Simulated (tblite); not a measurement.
## C₅H₆BrSi (charge −1): geometry relaxation

The run: geometry relaxation of C₅H₆BrSi, charge −1. Method and program: GFN2-xTB geometry optimisation, gas phase (tblite 0.8.0).

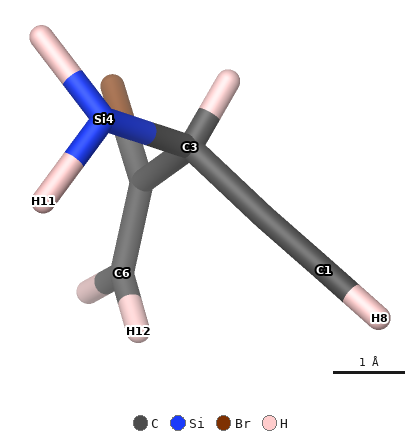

The input geometry (stick view, seen at a tilt; atoms are numbered from 1 in the order of the input). Bond lengths as drawn: Br–C 1.87 Å, C–C 1.19 to 1.53 Å, C–H 1.07 to 1.09 Å, C–Si 1.89 Å and H–Si 1.49 to 1.50 Å.

Input file
```
{"job": {"xc": "GFN2-xTB", "basis": "xTB", "kind": "relax"}, "charge": -1, "multiplicity": 1}
C      0.753700     2.371500    -0.896400
C      0.695200     1.328200    -0.323300
C      0.660200     0.032000     0.427800
Si     1.574300    -1.323000    -0.517800
C     -0.780600    -0.346500     0.795900
C     -1.878200    -0.117300     0.039000
Br    -0.970100    -1.155000     2.474500
H      0.786600     3.313200    -1.403600
H      1.222900     0.200200     1.351700
H      1.746900    -2.543300     0.340600
H      0.868600    -1.712700    -1.766800
H     -1.814800     0.355200    -0.930400
H     -2.869100    -0.402000     0.390900
```

The first line tells a small driver script what to run in tblite; the rest is the geometry in Å.

Launch command:
```bash
OMP_NUM_THREADS=1 python <driver script> task.json out
```

The program's output
```
step      E/eV     max force
  0    -533.42819    2.650
  1    -533.50610    5.084
  2    -533.67333    0.740
  3    -533.70429    0.679
  4    -533.74756    0.489
  5    -533.77446    0.528
  6    -533.79650    0.373
  7    -533.80584    0.325
  8    -533.81295    0.274
  9    -533.82001    0.349
 10    -533.82863    0.288
 11    -533.83468    0.236
 12    -533.83960    0.216
 13    -533.84548    0.258
 14    -533.85445    0.352
 15    -533.86457    0.322
 16    -533.87329    0.305
 17    -533.87970    0.199
 18    -533.88389    0.187
 19    -533.88705    0.148
 20    -533.89013    0.209
 21    -533.89332    0.220
 22    -533.89660    0.171
 23    -533.89928    0.144
 24    -533.90070    0.092
 25    -533.90150    0.080
 26    -533.90232    0.080
 27    -533.90309    0.089
 28    -533.90367    0.052
 29    -533.90405    0.044
 30    -533.90435    0.043
 31    -533.90458    0.043
 32    -533.90471    0.029
 33    -533.90480    0.028
 34    -533.90488    0.031
 35    -533.90501    0.041
 36    -533.90516    0.038
 37    -533.90531    0.041
 38    -533.90544    0.032
 39    -533.90558    0.041
 40    -533.90576    0.048
 41    -533.90597    0.041
 42    -533.90620    0.056
 43    -533.90646    0.057
 44    -533.90681    0.062
 45    -533.90724    0.070
 46    -533.90771    0.057
 47    -533.90819    0.053
 48    -533.90872    0.067
 49    -533.90937    0.086
 50    -533.91002    0.080
 51    -533.91043    0.054
 52    -533.91064    0.035
 53    -533.91077    0.034
 54    -533.91089    0.038
 55    -533.91103    0.036
 56    -533.91118    0.037
 57    -533.91136    0.043
 58    -533.91148    0.038
 59    -533.91164    0.027
 60    -533.91175    0.025
 61    -533.91185    0.026
 62    -533.91193    0.025
 63    -533.91199    0.019
 64    -533.91205    0.023
 65    -533.91210    0.066
 66    -533.91218    0.058
 67    -533.91227    0.031
 68    -533.91237    0.016
 69    -533.91239    0.016
 70    -533.91246    0.020
 71    -533.91250    0.018
 72    -533.91254    0.014
 73    -533.91255    0.013
 74    -533.91257    0.011
 75    -533.91259    0.008
 76    -533.91259    0.006
 77    -533.91260    0.004
 78    -533.91260    0.003
 79    -533.91260    0.003
 80    -533.91260    0.002
```

Trajectory as extended XYZ (Å, eV, eV/Å), 12 frames, from step=0 to step=80
```
13
Properties=species:S:1:pos:R:3:forces:R:3 step=0 energy=-533.42819
C     0.7537    2.3715   -0.8964   -0.0090   1.2090  -0.6270
C     0.6952    1.3282   -0.3233   -0.1800  -2.3310   1.2480
C     0.6602    0.0320    0.4278   -1.5900   1.4770  -0.0900
Si    1.5743   -1.3230   -0.5178    1.0180  -0.7500  -0.6940
C    -0.7806   -0.3465    0.7959    1.0290   1.4670  -1.5580
C    -1.8782   -0.1173    0.0390    0.1820  -0.2990   0.5300
Br   -0.9701   -1.1550    2.4745   -0.1450  -0.5060   0.6700
H     0.7866    3.3132   -1.4036    0.0040  -0.6450   0.2930
H     1.2229    0.2002    1.3517   -0.0370  -0.0550  -0.0210
H     1.7469   -2.5433    0.3406   -0.4890   0.5040  -0.2510
H     0.8686   -1.7127   -1.7668   -0.1760   0.0560   0.5630
H    -1.8148    0.3552   -0.9304    0.1120  -0.0970   0.1590
H    -2.8691   -0.4020    0.3909    0.2800  -0.0310  -0.2230
13
Properties=species:S:1:pos:R:3:forces:R:3 step=7 energy=-533.80584
C     0.7349    2.3446   -0.8760   -0.0160  -0.0400   0.0150
C     0.6791    1.2916   -0.3033    0.0700   0.0950  -0.0520
C     0.6283    0.0688    0.4294    0.0520   0.0030   0.1580
Si    1.7232   -1.2954   -0.5850   -0.2120  -0.0330   0.0230
C    -0.7490   -0.2607    0.7675   -0.0200  -0.2690  -0.1820
C    -1.8598   -0.1189    0.0349    0.1360   0.0140   0.0430
Br   -0.9687   -1.1887    2.4782   -0.0060  -0.0020  -0.0530
H     0.7943    3.2537   -1.3923    0.0020   0.0640  -0.1000
H     1.2160    0.1874    1.3423    0.1210  -0.0330   0.0420
H     1.6343   -2.4822    0.3223   -0.1130   0.1850  -0.0390
H     0.8001   -1.7155   -1.6805   -0.0500   0.0910   0.1510
H    -1.8063    0.3461   -0.9372    0.0270  -0.0280   0.0310
H    -2.8308   -0.4303    0.3819    0.0090  -0.0480  -0.0370
13
Properties=species:S:1:pos:R:3:forces:R:3 step=14 energy=-533.85445
C     0.7269    2.3462   -0.8819    0.0180  -0.0640   0.0360
C     0.7033    1.3099   -0.2805    0.0070   0.0410   0.0700
C     0.6628    0.0938    0.4512   -0.1680  -0.2470   0.1010
Si    1.6834   -1.2611   -0.5864   -0.0730  -0.1920  -0.0910
C    -0.7042   -0.3144    0.7370   -0.0840   0.1520   0.1770
C    -1.8192   -0.1429    0.0203    0.0420  -0.0420  -0.0280
Br   -0.9648   -1.2264    2.4521    0.0950  -0.0390  -0.0860
H     0.7932    3.2285   -1.4304   -0.0010   0.2830  -0.2100
H     1.2538    0.1715    1.3624    0.0490   0.0890   0.0940
H     1.5336   -2.4073    0.3460    0.0130  -0.0140   0.0460
H     0.6942   -1.6629   -1.6198   -0.0480   0.0950  -0.0040
H    -1.7770    0.3397   -0.9406    0.0710   0.0180  -0.0750
H    -2.7905   -0.4741    0.3528    0.0800  -0.0790  -0.0290
13
Properties=species:S:1:pos:R:3:forces:R:3 step=21 energy=-533.89332
C     0.7376    2.3537   -0.8982    0.0110  -0.0380   0.0200
C     0.7227    1.3472   -0.2437    0.0050  -0.0080   0.0140
C     0.6783    0.1304    0.4949   -0.0020  -0.0870  -0.0740
Si    1.6089   -1.2831   -0.5949   -0.0420   0.1910   0.1010
C    -0.6837   -0.2935    0.7628    0.0640   0.0230  -0.0170
C    -1.7716   -0.1708   -0.0049    0.0260  -0.0060   0.0710
Br   -0.9231   -1.2978    2.4167    0.0130  -0.0030   0.0310
H     0.7830    3.2185   -1.4880    0.0030   0.0680  -0.0370
H     1.2875    0.1891    1.3990   -0.0230   0.0750  -0.0110
H     1.4435   -2.3776    0.3863   -0.0240  -0.1540  -0.0270
H     0.5485   -1.5819   -1.5833   -0.0410  -0.0380  -0.0060
H    -1.7055    0.3286   -0.9579    0.0060  -0.0030   0.0240
H    -2.7304   -0.5624    0.2935    0.0040  -0.0180  -0.0880
13
Properties=species:S:1:pos:R:3:forces:R:3 step=29 energy=-533.90405
C     0.7462    2.3568   -0.9075   -0.0070   0.0020  -0.0020
C     0.7227    1.3566   -0.2440   -0.0290  -0.0170  -0.0180
C     0.6810    0.1433    0.5035    0.0100  -0.0040   0.0090
Si    1.5785   -1.2759   -0.5748    0.0210   0.0150  -0.0010
C    -0.6764   -0.2897    0.7782    0.0110  -0.0080  -0.0300
C    -1.7551   -0.1771   -0.0029   -0.0150  -0.0110   0.0000
Br   -0.9002   -1.3126    2.4221   -0.0020   0.0240   0.0030
H     0.7823    3.2235   -1.4978    0.0130   0.0180  -0.0040
H     1.2857    0.2313    1.4074    0.0200   0.0040   0.0330
H     1.4093   -2.4160    0.3575   -0.0110  -0.0340   0.0250
H     0.5092   -1.5688   -1.5578   -0.0120   0.0170  -0.0370
H    -1.6759    0.3302   -0.9506    0.0200   0.0180   0.0050
H    -2.7117   -0.6011    0.2489   -0.0190  -0.0250   0.0170
13
Properties=species:S:1:pos:R:3:forces:R:3 step=36 energy=-533.90516
C     0.7438    2.3568   -0.9084    0.0040   0.0080  -0.0070
C     0.7160    1.3530   -0.2501    0.0140   0.0000  -0.0060
C     0.6814    0.1423    0.5039    0.0170   0.0300  -0.0090
Si    1.5803   -1.2804   -0.5715   -0.0050   0.0030   0.0000
C    -0.6744   -0.2943    0.7772    0.0030   0.0060   0.0040
C    -1.7541   -0.1820   -0.0021   -0.0070  -0.0020  -0.0040
Br   -0.8991   -1.3013    2.4260   -0.0020  -0.0160   0.0340
H     0.7876    3.2264   -1.4964   -0.0040  -0.0280   0.0170
H     1.2840    0.2402    1.4098    0.0030  -0.0060  -0.0080
H     1.3990   -2.4268    0.3557   -0.0210   0.0030  -0.0050
H     0.5122   -1.5563   -1.5654    0.0210   0.0110  -0.0020
H    -1.6725    0.3346   -0.9441   -0.0050   0.0030  -0.0220
H    -2.7087   -0.6117    0.2478   -0.0180  -0.0120   0.0070
13
Properties=species:S:1:pos:R:3:forces:R:3 step=43 energy=-533.90646
C     0.7443    2.3554   -0.9101    0.0130   0.0020  -0.0080
C     0.7210    1.3476   -0.2578   -0.0170   0.0210   0.0180
C     0.6828    0.1427    0.5048    0.0040   0.0420   0.0050
Si    1.5815   -1.2830   -0.5610    0.0040  -0.0070  -0.0020
C    -0.6740   -0.2930    0.7816    0.0170  -0.0070   0.0120
C    -1.7541   -0.1912    0.0003    0.0140  -0.0140   0.0160
Br   -0.8948   -1.2895    2.4449    0.0040   0.0240  -0.0510
H     0.7927    3.2251   -1.4975   -0.0050  -0.0280   0.0060
H     1.2890    0.2476    1.4076   -0.0230  -0.0080   0.0100
H     1.3528   -2.4335    0.3501   -0.0180  -0.0060  -0.0180
H     0.5349   -1.5195   -1.5859    0.0110  -0.0080  -0.0090
H    -1.6769    0.3272   -0.9426    0.0000  -0.0320   0.0130
H    -2.7035   -0.6354    0.2478   -0.0030   0.0200   0.0060
13
Properties=species:S:1:pos:R:3:forces:R:3 step=50 energy=-533.91002
C     0.7606    2.3516   -0.9220   -0.0130  -0.0170   0.0080
C     0.7232    1.3567   -0.2515    0.0100  -0.0100  -0.0010
C     0.6890    0.1576    0.5157   -0.0490  -0.0540   0.0330
Si    1.5849   -1.2903   -0.5326    0.0070  -0.0010   0.0270
C    -0.6643   -0.2903    0.7925   -0.0290  -0.0180  -0.0060
C    -1.7483   -0.2272    0.0120    0.0020   0.0230  -0.0190
Br   -0.8764   -1.2499    2.4742    0.0040  -0.0110   0.0190
H     0.8000    3.2153   -1.5146    0.0060   0.0460  -0.0390
H     1.2873    0.2658    1.4229   -0.0020   0.0170   0.0080
H     1.1994   -2.4560    0.3067    0.0100   0.0090  -0.0230
H     0.6190   -1.4281   -1.6491   -0.0180   0.0100  -0.0190
H    -1.6854    0.2735   -0.9410    0.0170  -0.0200  -0.0100
H    -2.6935   -0.6782    0.2691    0.0540   0.0280   0.0230
13
Properties=species:S:1:pos:R:3:forces:R:3 step=58 energy=-533.91148
C     0.7589    2.3468   -0.9263   -0.0010  -0.0100   0.0040
C     0.7226    1.3541   -0.2521    0.0020   0.0020   0.0160
C     0.6876    0.1602    0.5243   -0.0010  -0.0370   0.0080
Si    1.5833   -1.2887   -0.5228    0.0070  -0.0150  -0.0020
C    -0.6628   -0.2916    0.7990   -0.0110   0.0040  -0.0020
C    -1.7430   -0.2347    0.0140   -0.0100  -0.0020   0.0020
Br   -0.8737   -1.2426    2.4877   -0.0060   0.0060   0.0050
H     0.8052    3.2083   -1.5233   -0.0020   0.0150  -0.0220
H     1.2809    0.2767    1.4335    0.0170   0.0110  -0.0010
H     1.1540   -2.4638    0.2810    0.0100   0.0110  -0.0140
H     0.6449   -1.3909   -1.6693   -0.0020   0.0180   0.0070
H    -1.6764    0.2457   -0.9492    0.0030  -0.0130   0.0190
H    -2.6859   -0.6789    0.2858   -0.0070   0.0110  -0.0200
13
Properties=species:S:1:pos:R:3:forces:R:3 step=65 energy=-533.91210
C     0.7579    2.3392   -0.9294    0.0060   0.0430  -0.0350
C     0.7224    1.3510   -0.2494   -0.0090  -0.0540   0.0360
C     0.6883    0.1594    0.5313   -0.0030  -0.0200   0.0020
Si    1.5875   -1.2892   -0.5170   -0.0090   0.0220  -0.0080
C    -0.6622   -0.2934    0.8068   -0.0110   0.0130  -0.0050
C    -1.7411   -0.2438    0.0193    0.0070  -0.0020  -0.0030
Br   -0.8768   -1.2293    2.5041   -0.0010   0.0090   0.0050
H     0.8071    3.1966   -1.5326   -0.0060   0.0070  -0.0120
H     1.2828    0.2848    1.4385    0.0020  -0.0150   0.0140
H     1.1179   -2.4689    0.2536    0.0040  -0.0120   0.0040
H     0.6687   -1.3482   -1.6824    0.0030   0.0040  -0.0030
H    -1.6684    0.2217   -0.9504    0.0030   0.0070   0.0050
H    -2.6885   -0.6793    0.2899    0.0150  -0.0020  -0.0010
13
Properties=species:S:1:pos:R:3:forces:R:3 step=72 energy=-533.91254
C     0.7581    2.3315   -0.9321   -0.0060  -0.0050   0.0010
C     0.7213    1.3486   -0.2433    0.0130   0.0040   0.0040
C     0.6884    0.1567    0.5376    0.0030   0.0040   0.0000
Si    1.5881   -1.2825   -0.5208   -0.0060   0.0020   0.0000
C    -0.6635   -0.2920    0.8120   -0.0010  -0.0030  -0.0030
C    -1.7381   -0.2444    0.0193   -0.0010   0.0010   0.0020
Br   -0.8844   -1.2196    2.5136   -0.0040   0.0030  -0.0040
H     0.8007    3.1858   -1.5412   -0.0010  -0.0080   0.0040
H     1.2833    0.2754    1.4456    0.0010   0.0080  -0.0010
H     1.1206   -2.4697    0.2411    0.0020  -0.0020   0.0000
H     0.6690   -1.3313   -1.6858    0.0010  -0.0030  -0.0070
H    -1.6606    0.2188   -0.9508    0.0050   0.0050  -0.0020
H    -2.6872   -0.6767    0.2870   -0.0040  -0.0070   0.0060
13
Properties=species:S:1:pos:R:3:forces:R:3 step=80 energy=-533.91260
C     0.7564    2.3296   -0.9326   -0.0010   0.0000   0.0000
C     0.7238    1.3485   -0.2412    0.0000   0.0000  -0.0010
C     0.6891    0.1566    0.5392    0.0010   0.0010   0.0000
Si    1.5872   -1.2816   -0.5220   -0.0010   0.0000   0.0020
C    -0.6634   -0.2914    0.8123    0.0020  -0.0010   0.0010
C    -1.7377   -0.2440    0.0192    0.0000   0.0010   0.0000
Br   -0.8868   -1.2176    2.5141   -0.0010   0.0000   0.0000
H     0.7992    3.1833   -1.5420   -0.0010   0.0000   0.0000
H     1.2836    0.2755    1.4474    0.0010  -0.0010   0.0000
H     1.1212   -2.4698    0.2392    0.0000  -0.0010   0.0000
H     0.6687   -1.3305   -1.6877    0.0000   0.0000  -0.0010
H    -1.6594    0.2198   -0.9506    0.0000   0.0010  -0.0010
H    -2.6863   -0.6780    0.2869   -0.0010   0.0000   0.0000
```

Summary

```json
{"quantity": "outcome", "value": "converged"}
{"quantity": "total energy", "value": "−533.9126 eV"}
{"quantity": "hardware", "value": "1 CPU thread, shared host"}
{"quantity": "wall time", "value": "0.62 s"}
{"quantity": "peak memory", "value": "0.18 GiB"}
```

Hardware: one thread of Intel Xeon at 2.8 GHz. The machine was shared with other jobs.
